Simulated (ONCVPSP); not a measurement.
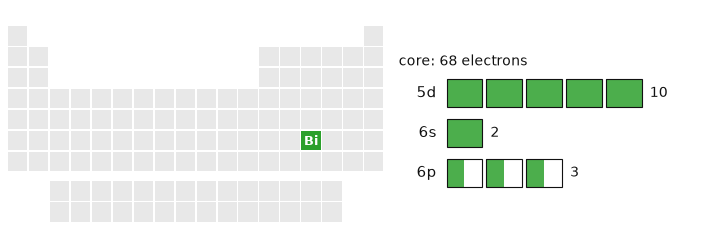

**Figure 1.** Left, the place of bismuth in the periodic table; right, the valence shells of the reference configuration: a box for each of the 2l + 1 orbitals, shaded by the share of the shell that is filled, with the electron count at the right.

## Pseudopotential generation, with input and output: Bi

Bismuth (Bi, Z = 83), core [Xe] 4f14, reference valence 5d10 6s2 6p3, valence charge 15. Computed at this level: ONCV potential, LDA (Perdew-Wang 92), scalar-relativistic, made with ONCVPSP 4.0.1.

**The input**
```
# ATOM AND REFERENCE CONFIGURATION
# atsym  z   nc   nv     iexc    psfile
  Bi 83.00   12    3  -001012      upf
#
#   n    l    f
    1    0    2.00
    2    0    2.00
    2    1    6.00
    3    0    2.00
    3    1    6.00
    3    2   10.00
    4    0    2.00
    4    1    6.00
    4    2   10.00
    4    3   14.00
    5    0    2.00
    5    1    6.00
    5    2   10.00
    6    0    2.00
    6    1    3.00
#
# PSEUDOPOTENTIAL AND OPTIMIZATION
# lmax
    2
#
#   l,   rc,      ep,       ncon, nbas, qcut
    0    1.90    0.00    3    6    3.00
    1    1.90    0.00    4    7    4.50
    2    1.80    0.00    4    8    9.00
#
# LOCAL POTENTIAL
# lloc, lpopt,  rc(5),   dvloc0
    4    2    1.15    3.00
#
# VANDERBILT-KLEINMAN-BYLANDER PROJECTORs
# l, nproj, debl
    0    2    1.20
    1    3    3.40
    2    2    1.80
#
# MODEL CORE CHARGE
# icmod, fcfact, rcfact
    0    0.00    0.00
#
# LOG DERIVATIVE ANALYSIS
# epsh1, epsh2, depsh
   -2.00    5.00    0.02
#
# OUTPUT GRID
# rlmax, drl
    6.00    0.01
#
# TEST CONFIGURATIONS
# ncnf
    4
# nvcnf
#   n    l    f
    3
    5    2   10.00
    6    0    2.00
    6    1    2.00
#
    3
    5    2   10.00
    6    0    2.00
    6    1    1.00
#
    3
    5    2   10.00
    6    0    2.00
    6    1    0.00
#
    3
    5    2   10.00
    6    0    1.00
    6    1    4.00
#
```

Command:
```bash
oncvpsp.x < Bi.dat > Bi.out
```

**Output (extracts)**
```
ONCVPSP  (Optimized Norm-Conservinng Vanderbilt PSeudopotential)
scalar-relativistic version 4.0.1

#   n    l    f        energy (Ha)
    1    0    2.00    -3.3301525E+03
    2    0    2.00    -5.9838156E+02
    2    1    6.00    -5.1195593E+02
    3    0    2.00    -1.4442886E+02
    3    1    6.00    -1.1974708E+02
    3    2   10.00    -9.4948255E+01
    4    0    2.00    -3.3121553E+01
    4    1    6.00    -2.5034508E+01
    4    2   10.00    -1.5798368E+01
    4    3   14.00    -5.6206749E+00
    5    0    2.00    -5.8074299E+00
    5    1    6.00    -3.5264709E+00
    5    2   10.00    -9.9915966E-01
    6    0    2.00    -5.4235648E-01
    6    1    3.00    -1.7524314E-01

Reference configufation results
  iterations    22
  all-electron total energy (Ha)   -2.15193107D+04

Begin loop to  construct optimized pseudo wave functions
and semi-local pseudopoentials for all angular momenta

   Wellstate for l =  0  n =  7
     eigenvalue =   0.6576
     asymptotic potential =   1.1576
     half-point radius =  3.7418

Calculating optimized projector #   1

 for l=   0

    Fraction of norm inside rc  0.393670
    Optimizing pswf for qcut=   2.99 a_B^-1,  ecut=   4.47 Ha
    Residual kinetic energy error=  1.16D-02 Ha

    Energy error per electron        Cutoff
         Ha          eV             Ha
         0.01000     0.27211        4.78
         0.00100     0.02721       20.45
         0.00010     0.00272       33.65
         0.00001     0.00027       67.28

Calculating optimized projector #   2

 for l=   0

    Fraction of norm inside rc  0.168393
    Optimizing pswf for qcut=   2.99 a_B^-1,  ecut=   4.47 Ha
    Residual kinetic energy error=  2.05D-02 Ha

    Energy error per electron        Cutoff
         Ha          eV             Ha
         0.01000     0.27211        5.26
         0.00100     0.02721       18.14
         0.00010     0.00272       38.75
         0.00001     0.00027       77.26

   Wellstate for l =  1  n =  8
     eigenvalue =   3.2248
     asymptotic potential =   3.7248
     half-point radius =  3.5179

   Wellstate for l =  1  n =  9
     eigenvalue =   6.6248
     asymptotic potential =   7.1248
     half-point radius =  3.2851

Calculating optimized projector #   1

 for l=   1

    Fraction of norm inside rc  0.136272
    Optimizing pswf for qcut=   4.51 a_B^-1,  ecut=  10.16 Ha
    Residual kinetic energy error=  1.66D-03 Ha

    Energy error per electron        Cutoff
         Ha          eV             Ha
         0.01000     0.27211        1.81
         0.00100     0.02721       18.41
         0.00010     0.00272       39.34
         0.00001     0.00027       55.63

Calculating optimized projector #   2

 for l=   1

    Fraction of norm inside rc  0.120048
    Optimizing pswf for qcut=   4.51 a_B^-1,  ecut=  10.16 Ha
    Residual kinetic energy error=  4.15D-02 Ha

    Energy error per electron        Cutoff
         Ha          eV             Ha
         0.01000     0.27211       13.26
         0.00100     0.02721       42.92
         0.00010     0.00272       55.68
         0.00001     0.00027       72.15

Calculating optimized projector #   3

 for l=   1

    Fraction of norm inside rc  0.090142
    Optimizing pswf for qcut=   4.51 a_B^-1,  ecut=  10.16 Ha
    Residual kinetic energy error=  4.88D-01 Ha

    Energy error per electron        Cutoff
         Ha          eV             Ha
         0.01000     0.27211       15.52
         0.00100     0.02721       39.30
         0.00010     0.00272       70.07
         0.00001     0.00027       82.50

   Wellstate for l =  2  n =  7
     eigenvalue =   0.8008
     asymptotic potential =   1.3008
     half-point radius =  5.9407

Calculating optimized projector #   1

 for l=   2

    Fraction of norm inside rc  0.884118
    Optimizing pswf for qcut=   9.01 a_B^-1,  ecut=  40.55 Ha
    Residual kinetic energy error=  1.24D-07 Ha

    Energy error per electron        Cutoff
         Ha          eV             Ha
         0.01000     0.27211       21.55
         0.00100     0.02721       26.81
         0.00010     0.00272       31.35
         0.00001     0.00027       34.86

Calculating optimized projector #   2

 for l=   2

    Fraction of norm inside rc  0.049096
    Optimizing pswf for qcut=   9.01 a_B^-1,  ecut=  40.55 Ha
    Residual kinetic energy error=  2.99D-08 Ha

    Energy error per electron        Cutoff
         Ha          eV             Ha
         0.01000     0.27211       16.77
         0.00100     0.02721       23.06
         0.00010     0.00272       28.48
         0.00001     0.00027       32.67

Construct Vanderbilt / Kleinmman-Bylander projectors

B matrix Hermiticity error, ll=   0
   1   2    1.1900E-04

  Orthonormal projector coefficients  7.6620E+00  1.3302E+00

B matrix Hermiticity error, ll=   1
   1   2   -2.3248E-04
   1   3    3.9699E-04
   2   3    2.9313E-04

  Orthonormal projector coefficients -6.1089E+00  5.6793E+00  3.0685E+00

B matrix Hermiticity error, ll=   2
   1   2   -2.0308E-04

  Orthonormal projector coefficients -1.7761E+00  5.4622E-01

Pseudoatom total energy  -70.669897

Diagnostic tests using Vanderbilt-Kleinman-Bylander pseudopotentials
  1 or more projectors used as specified by nproj input data

   l    rcore       rmatch      e in        delta e   norm test  slope test

   0   1.9046584   1.9624880  -0.5423565   0.0000501   1.0000574   1.0008105
   0   1.9046584   1.9624880   0.6576435   0.0002270   0.9993441   0.9993441

   1   1.9046584   1.9624880  -0.1752431   0.0000032   1.0000516   1.0000373
run_diag: lschvkbbe ERROR   2   3   1  60  3.22475687E+00  2.85228118E+00
   1   1.9046584   1.9624880   3.2247569  -0.3724757   0.0241515   1.0838245
run_diag: lschvkbbe ERROR   3   3   1  60  6.62475687E+00  5.91228118E+00
   1   1.9046584   1.9624880   6.6247569  -0.7124757   0.6286528   0.3226792

   2   1.8048257   1.8596241  -0.9991597   0.0000174   1.0001609   1.0001871
   2   1.8048257   1.8596241   0.8008403   0.0000596   1.0003292   1.0003292

 Testing for bound ghosts
   n   l    E NL Schr. Eq   E Basis Diag.   E Cutoff

   1   0       -0.542306       -0.540575     34.47

       1                       -3.429896     82.57  WARNING - GHOST(-)
   2   1       -0.175240       -0.154259     82.57

   3   2       -0.999142       -0.999118    106.19

 Testing for highly-localized positive-energy ghosts
       l    <radius>/rc     E Basis Diag.   E Cutoff

       0        0.247219        0.640728     34.47  WARNING - GHOST(+)

Test configuration 0

   n   l     f        eae           eps        diff
   1   0  2.0000-3330.15245566
   2   0  2.0000 -598.38156257
   2   1  6.0000 -511.95593054
   3   0  2.0000 -144.42885564
   3   1  6.0000 -119.74708189
   3   2 10.0000  -94.94825476
   4   0  2.0000  -33.12155303
   4   1  6.0000  -25.03450823
   4   2 10.0000  -15.79836772
   4   3 14.0000   -5.62067486
   5   0  2.0000   -5.80742995
   5   1  6.0000   -3.52647088
   5   2 10.0000   -0.99915966   -0.99914221    1.74D-05
   6   0  2.0000   -0.54235648   -0.54230639    5.01D-05
   6   1  3.0000   -0.17524314   -0.17523991    3.23D-06

    Total energies and differences
      AE_ref= -2.15193107D+04  AE_tst= -2.15193107D+04  dif=  0.00D+00
      PS_ref= -7.06698970D+01  PS_tst= -7.06698970D+01  dif=  1.14D-13
      PSP excitation error= -1.14D-13

Test configuration 1

   n   l     f        eae           eps        diff
   1   0  2.0000-3330.45571486
   2   0  2.0000 -598.68382198
   2   1  6.0000 -512.25827829
   3   0  2.0000 -144.73086746
   3   1  6.0000 -120.04910291
   3   2 10.0000  -95.25023556
   4   0  2.0000  -33.42340993
   4   1  6.0000  -25.33634686
   4   2 10.0000  -16.10016945
   4   3 14.0000   -5.92243802
   5   0  2.0000   -6.10871166
   5   1  6.0000   -3.82762216
   5   2 10.0000   -1.29879103   -1.29788063    9.10D-04
   6   0  2.0000   -0.82506670   -0.82494615    1.21D-04
   6   1  2.0000   -0.43042884   -0.43043329   -4.45D-06

    Total energies and differences
      AE_ref= -2.15193107D+04  AE_tst= -2.15190113D+04  dif=  2.99D-01
      PS_ref= -7.06698970D+01  PS_tst= -7.03703298D+01  dif=  3.00D-01
      PSP excitation error= -1.39D-04

Test configuration 2

   n   l     f        eae           eps        diff
   1   0  2.0000-3330.80829073
   2   0  2.0000 -599.03446842
   2   1  6.0000 -512.60908759
   3   0  2.0000 -145.08096191
   3   1  6.0000 -120.39921226
   3   2 10.0000  -95.60028234
   4   0  2.0000  -33.77311502
   4   1  6.0000  -25.68600307
   4   2 10.0000  -16.44974295
   4   3 14.0000   -6.27191748
   5   0  2.0000   -6.45693788
   5   1  6.0000   -4.17541226
   5   2 10.0000   -1.64347395   -1.64088866    2.59D-03
   6   0  2.0000   -1.14360653   -1.14331128    2.95D-04
   6   1  1.0000   -0.71819985   -0.71817740    2.25D-05

    Total energies and differences
      AE_ref= -2.15193107D+04  AE_tst= -2.15184395D+04  dif=  8.71D-01
      PS_ref= -7.06698970D+01  PS_tst= -6.97982598D+01  dif=  8.72D-01
      PSP excitation error= -4.09D-04

Test configuration 3

   n   l     f        eae           eps        diff
   1   0  2.0000-3331.20036166
   2   0  2.0000 -599.42357695
   2   1  6.0000 -512.99844150
   3   0  2.0000 -145.46915157
   3   1  6.0000 -120.78742265
   3   2 10.0000  -95.98841027
   4   0  2.0000  -34.16062510
   4   1  6.0000  -26.07342650
   4   2 10.0000  -16.83702985
   4   3 14.0000   -6.65904373
   5   0  2.0000   -6.84186917
   5   1  6.0000   -4.55951036
   5   2 10.0000   -2.02264980   -2.01736615    5.28D-03
   6   0  2.0000   -1.48745456   -1.48675518    6.99D-04

    Total energies and differences
      AE_ref= -2.15193107D+04  AE_tst= -2.15175682D+04  dif=  1.74D+00
      PS_ref= -7.06698970D+01  PS_tst= -6.89266053D+01  dif=  1.74D+00
      PSP excitation error= -7.53D-04

Test configuration 4

   n   l     f        eae           eps        diff
   1   0  2.0000-3330.21780642
   2   0  2.0000 -598.44583929
   2   1  6.0000 -512.02008690
   3   0  2.0000 -144.49364313
   3   1  6.0000 -119.81184572
   3   2 10.0000  -95.01292366
   4   0  2.0000  -33.18647686
   4   1  6.0000  -25.09939368
   4   2 10.0000  -15.86318577
   4   3 14.0000   -5.68545852
   5   0  2.0000   -5.87141746
   5   1  6.0000   -3.58985053
   5   2 10.0000   -1.05837683   -1.05978907   -1.41D-03
   6   0  1.0000   -0.58046346   -0.58053867   -7.52D-05
   6   1  4.0000   -0.19932261   -0.19927442    4.82D-05

    Total energies and differences
      AE_ref= -2.15193107D+04  AE_tst= -2.15189365D+04  dif=  3.74D-01
      PS_ref= -7.06698970D+01  PS_tst= -7.02956427D+01  dif=  3.74D-01
      PSP excitation error= -9.24D-05
```

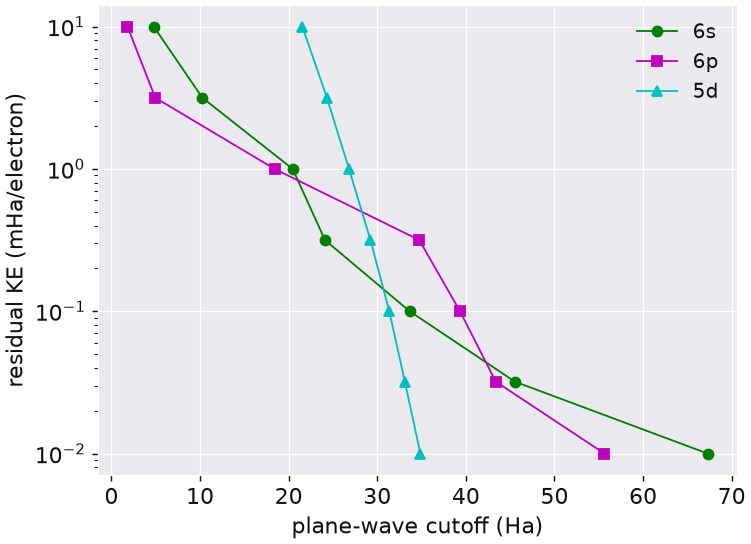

**Figure 2.** Residual kinetic energy of the pseudo-waves (the first of each channel, and further valence shells) beyond the plane-wave cutoff, as the generator prints it.

- Cutoffs for 1 mHa per electron: 5d: 27 Ha; 6s: 20 Ha; 6p: 18 Ha.
- Cutoffs for the occupied states: 27 Ha for 1 mHa and 39 Ha for 0.1 mHa per electron. The first is set by 5d.
- Hardest wave at 1 mHa per electron: 5d, with rc = 1.80 bohr and qcut = 9 1/bohr. The optimisation minimises, but can't always remove, the kinetic energy above qcut²/2 = 40.5 Ha, and a larger rc would as a rule soften the wave at some cost in transferability. The potential isn't sound: its ghost test gives GHOST(-) flagged for p at -93.3 eV; GHOST(+) flagged for s at 17.4 eV.

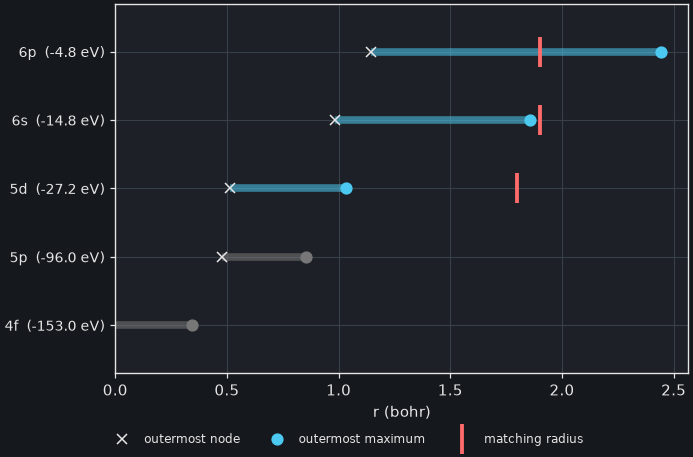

**Figure 3.** Outer shells of the all-electron reference atom: each bar runs from the outermost node (or the nucleus) to the outermost maximum of u(r); the tick is the radius chosen for the pseudo-wave. Shells without a tick have no pseudo-wave of their own. Levels, nodes and maxima are from ld1.x, scalar-relativistic.

- Radii against the shells: 5d: 1.80 bohr, outside the maximum; 6s: 1.90 bohr, outside the maximum; 6p: 1.90 bohr, between node and maximum.

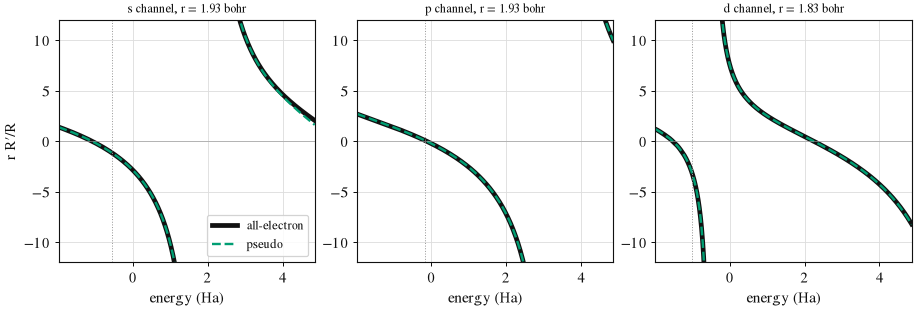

**Figure 4.** Logarithmic derivatives r R′/R at the test radius against energy, all-electron atom (solid) and pseudo-atom (dashed). Here R(r) is the radial function. The dotted line marks the reference energy of the channel. Not drawn: f: not judged.

- Zeros of the logarithmic derivative: s: all-electron -1.1 Ha, pseudo -1.1 Ha; p: all-electron -0.1 Ha, pseudo -0.1 Ha; d: all-electron -1.5 and 2.2 Ha, pseudo -1.5 and 2.2 Ha.
- Ghost states: the plot shows none: pseudo and all-electron curves have the same branches in all channels drawn. The separate test gives: GHOST(-) flagged for p at -93.3 eV; GHOST(+) flagged for s at 17.4 eV. The bound ghosts lie below the range of the plot.
- Poles, where the radial function vanishes at the test radius: s: all-electron at 1.9 Ha, pseudo at 1.9 Ha; p: all-electron at 3.5 Ha, pseudo at 3.5 Ha; d: all-electron at -0.5 Ha, pseudo at -0.5 Ha.

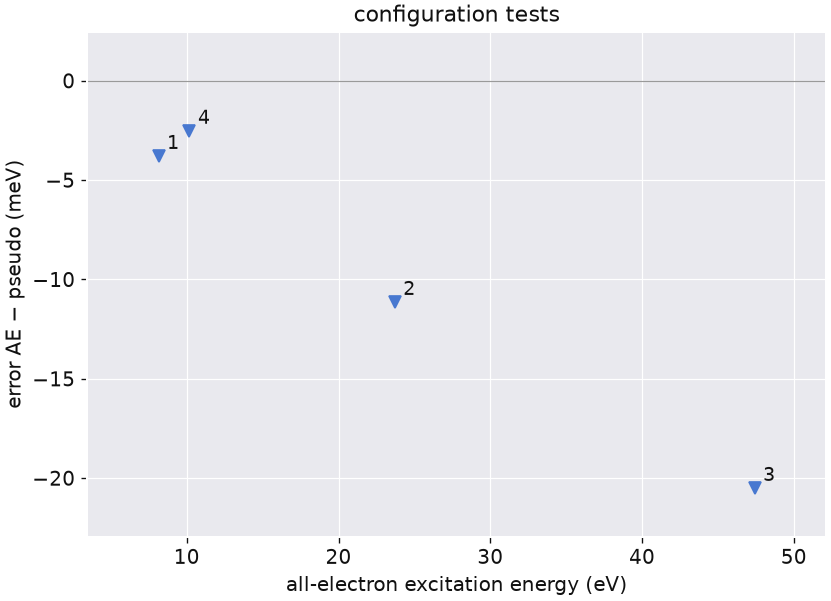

**Figure 5.** Errors, all-electron minus pseudo, of the energies of valence configurations relative to the unpolarised reference 5d10 6s2 6p3. Points: 1 = 5d10 6s2 6p2; 2 = 5d10 6s2 6p1; 3 = 5d10 6s2 6p0; 4 = 5d10 6s1 6p4.

- Worst configuration: 5d10 6s2 6p0 (charge +3): the error is -20 meV on an all-electron energy of +47.42 eV relative to the reference, or 0.043 %.
- Errors in meV: 5d10 6s2 6p2: -3.8; 5d10 6s2 6p1: -11; 5d10 6s2 6p0: -20; 5d10 6s1 6p4: -2.5.

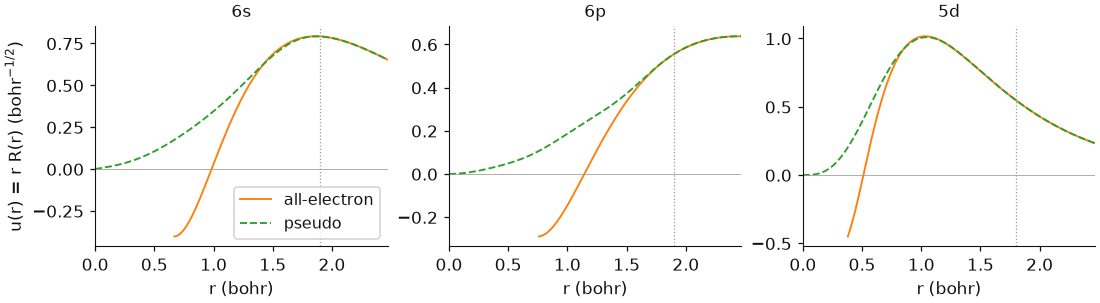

**Figure 6.** All-electron valence functions (solid) with their pseudo partners (dashed). Dotted lines mark the matching radii. The innermost oscillations of some all-electron curves aren't drawn. Pseudo-waves: 6s has no node; 6p has no node; 5d has no node.

**Key numbers**

- outcome: generated, with a ghost state
- cutoffs needed: 27 Ha and 39 Ha (the cutoffs at which the residual kinetic energy of the hardest occupied pseudo-wave falls to 1 and 0.1 mHa per electron)
- ghost test: GHOST(-) flagged for p at -93.3 eV; GHOST(+) flagged for s at 17.4 eV
- largest excitation error: -20 meV (all-electron minus pseudo) for 5d10 6s2 6p0, out of 4 test configurations
- range over which the phases arctan(r R′/R) at the test radius agree within 0.05 rad (a looser test near the poles than one of phase shifts): s: up to about 4.6 Ha; p: over the whole range computed; d: over the whole range computed; f: not judged, local potential alone
- hardware: 1 CPU thread, shared host
- wall time: 4.8 s

**Notes**

The potential has a bound ghost state, so it can't be used as it stands.
